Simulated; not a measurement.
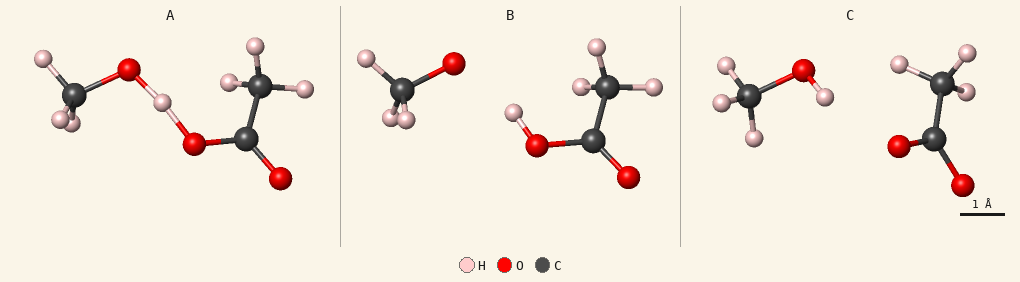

Three geometries of C3H7O3 (multiplicity 2): a saddle point and the two minima that it joins, in shuffled order. A ball-and-stick model, seen at a tilt. Sticks join atoms that are closer than about 1.2 times the sum of their covalent radii (a little more with hydrogen).

Stationary points at PBE0-D4/def2-TZVP, single-point energies with CCSD(T)/CBS, B97M-V, r2SCAN0-D4, RPA@PBE, SPW92 (LDA), PBE0-D4 (def2-TZVPP where no basis is named). The energies are electronic, without zero-point or thermal terms, and both ends are the minima reached downhill from the saddle, with any fragments still in contact. CCSD(T)/CBS stands for a frozen-core estimate: MP2 correlation extrapolated from def2-TZVPP and def2-QZVPP, CCSD(T) minus MP2 from the smaller set.

Which frame is the transition state, what reaction does it lead through, and what barrier is to be expected?

Answer. Frame A is the saddle point. Counted by bonded pieces, B holds CH₃O + C₂H₄O₂ and C holds CH₄O + C₂H₃O₂. From B over the saddle to C, a bond forms: H–O (1.83 → 1.14 → 0.96 Å). A bond breaks: H–O (0.98 → 1.20 → 2.04 Å). The saddle has one imaginary mode, 1697i cm⁻¹. With CCSD(T)/CBS the barrier is 18.3 kcal/mol from B and 15.1 kcal/mol from C, and C lies 3.2 kcal/mol above B.

| level | barrier from B (kcal/mol) | barrier from C (kcal/mol) | C less B (kcal/mol) |
| --- | --- | --- | --- |
| CCSD(T)/CBS | 18.3 | 15.1 | 3.2 |
| B97M-V | 7.8 | 7.8 | 0.0 |
| r2SCAN0-D4 | 15.2 | 10.1 | 5.1 |
| RPA@PBE | 8.3 | 10.4 | −2.2 |
| SPW92 (LDA) | −6.6 | −3.7 | −2.9 |
| PBE0-D4 | 11.7 | 8.9 | 2.8 |

Against CCSD(T)/CBS, r2SCAN0-D4 comes closest on the barrier from B (−3.1 kcal/mol) and SPW92 (LDA) misses most (−25.0 kcal/mol). The T1 diagnostic reaches 0.127, so the single-reference result is less sure there.

Timing: 18 of the runs behind this (inputs of 13 atoms) took 7 s to 2.1 min of wall time each (median 31 s), on 2 threads of AMD EPYC 7R13, plus one NVIDIA H100 GPU for 3 of the runs. Among them: PBE0-D4/def2-TZVPP (3 runs), 19 to 24 s each on 2 threads; r2SCAN0-D4/def2-TZVPP (3 runs), 27 to 36 s each on 2 threads; B97M-V/def2-TZVPP (3 runs), 31 to 59 s each on 2 threads; PBE0-D4/def2-TZVP vibrational analysis (3 runs), 62 s to 2.1 min each on one NVIDIA H100 GPU, with 2 threads. This isn't a like-for-like benchmark. The hosts and some GPUs were shared, so the times are rough. The program was a development build.
